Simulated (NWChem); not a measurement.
# Energy and gradient calculation of CH$_{6}$SSi$_{2}$

The run: energy and gradient calculation of CH$_{6}$SSi$_{2}$, SMILES C1[SiH2][SiH2]S1. Method and program: HF/STO-3G, RHF (NWChem 7.3.0).

The geometry comes from this level: PBE0-D4/def2-TZVP.

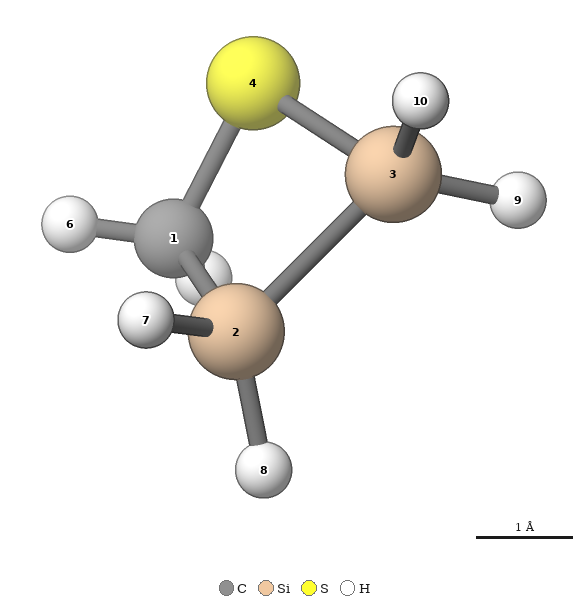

Fig. 1: The input geometry (ball-and-stick view, seen at a tilt; atoms are numbered from 1 in the order of the input).

Input file
```python
from ase.io import read
from ase.calculators.nwchem import NWChem

molecule = read('mol.xyz')

calc = NWChem(
    label='mol',
    theory='scf',
    memory='2200 mb',
    basis='STO-3G',
    basispar='spherical bse',
    scf={'nopen': '0', 'rhf': None, 'thresh': '1e-08', 'maxiter': '80'},
)
molecule.calc = calc

forces = molecule.get_forces()
print("Total energy (eV):", round(molecule.get_potential_energy(), 6))
print("forces (eV/A):")
for s, f in zip(molecule.symbols, forces):
    print(f"{s:2s} {f[0]:10.5f} {f[1]:10.5f} {f[2]:10.5f}")
print("dipole (e A):", molecule.get_dipole_moment().round(4))
```

File mol.xyz
```
10

C     -0.576700     1.262100     0.093300
Si    -0.831300    -0.520100    -0.510300
Si     1.324300    -0.855300     0.279600
S      0.830500     1.008300     1.253900
H     -0.282700     1.951300    -0.699500
H     -1.419600     1.691400     0.636400
H     -1.839900    -1.212000     0.336100
H     -1.218800    -0.677200    -1.940600
H      2.458200    -0.749700    -0.680600
H      1.639000    -1.950200     1.234600
```

File mol.nwi
```
title "mol"

permanent_dir mol

scratch_dir mol

start mol

geometry units angstrom nocenter noautosym noautoz
  C  -5.7669999999999999e-01 1.2621000000000000e+00 9.3299999999999994e-02
  Si -8.3130000000000004e-01 -5.2010000000000001e-01 -5.1029999999999998e-01
  Si 1.3243000000000000e+00 -8.5529999999999995e-01 2.7960000000000002e-01
  S  8.3050000000000002e-01 1.0083000000000000e+00 1.2539000000000000e+00
  H  -2.8270000000000001e-01 1.9513000000000000e+00 -6.9950000000000001e-01
  H  -1.4196000000000000e+00 1.6914000000000000e+00 6.3639999999999997e-01
  H  -1.8399000000000001e+00 -1.2120000000000000e+00 3.3610000000000001e-01
  H  -1.2188000000000001e+00 -6.7720000000000002e-01 -1.9406000000000001e+00
  H  2.4582000000000002e+00 -7.4970000000000003e-01 -6.8059999999999998e-01
  H  1.6390000000000000e+00 -1.9501999999999999e+00 1.2345999999999999e+00
end

memory 2200 mb

basis spherical bse noprint
   * library STO-3G
end

scf
  nopen 0
  rhf
  thresh 1e-08
  maxiter 80
end

task scf gradient
```

Launched with:
```bash
export ASE_NWCHEM_COMMAND="nwchem PREFIX.nwi > PREFIX.nwo"
python run.py
```

Log
```
Total energy (eV): -27355.696112
forces (eV/A):
C     0.48038   -0.67970    0.59259
Si   -0.16933   -1.02484   -0.34268
Si   -0.30308   -0.09950   -0.22996
S     0.25531   -0.00915   -0.36541
H    -0.25881   -0.12382    0.12922
H     0.14702   -0.01517   -0.33162
H     1.06619    0.77077   -1.00587
H     0.47000    0.16794    1.59691
H    -1.28205   -0.12583    1.04541
H    -0.40557    1.13931   -1.08861
dipole (e A): [-0.0789 -0.2979 -0.2727]
```

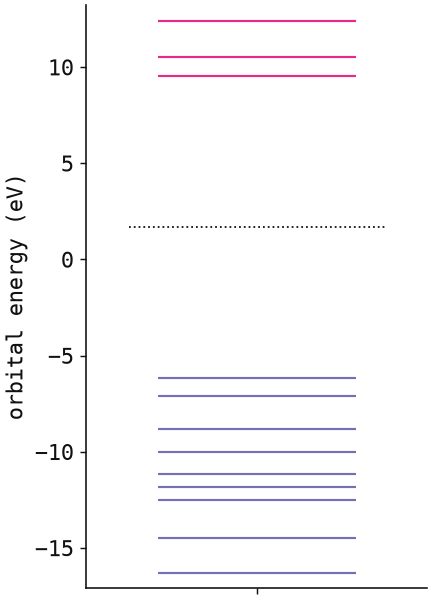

Fig. 2: Orbital energies near the frontier; the dotted line parts filled from empty levels, and levels within 0.02 eV of each other stand side by side. Highest filled −6.16 eV, lowest empty 9.54 eV, 15.70 eV apart.

Summary

| quantity | value |
| --- | --- |
| outcome | converged |
| total energy | −1005.303298 hartree |
| basis functions | 38 |
| largest force | 1.673 eV/Å |
| HOMO | −6.16 eV |
| LUMO | 9.54 eV |
| dipole moment | 1.98 D |
| hardware | 1 thread of Intel Xeon (Granite Rapids), 16 GiB of memory available, shared host |
| wall time | 3.9 s |
| peak memory | 0.096 GiB |
